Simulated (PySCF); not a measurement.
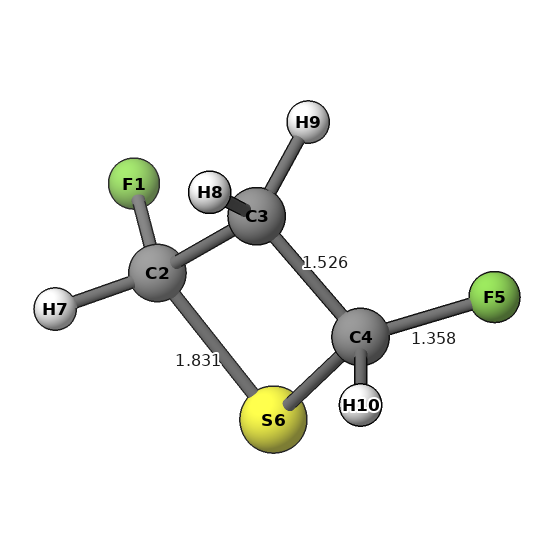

The numbers beside the sticks are distances in Å. Sticks don't show bond order. The geometry was computed by an optimisation with PBE0-D3(BJ)/def2-SVP. No frequency run is at hand to confirm it as a minimum.

Which of the marked bonds are single, double, triple or aromatic?

Answer. C2–S6 single; C3–C4 single; C4–F5 single.

Write the SMILES.

Answer. F[C@@H]1C[C@H](F)S1

Timing: the PBE0-D3(BJ)/def2-SVP geometry optimisation behind this (10 atoms in its input) took 16 s (wall time) on one thread (processor not recorded).
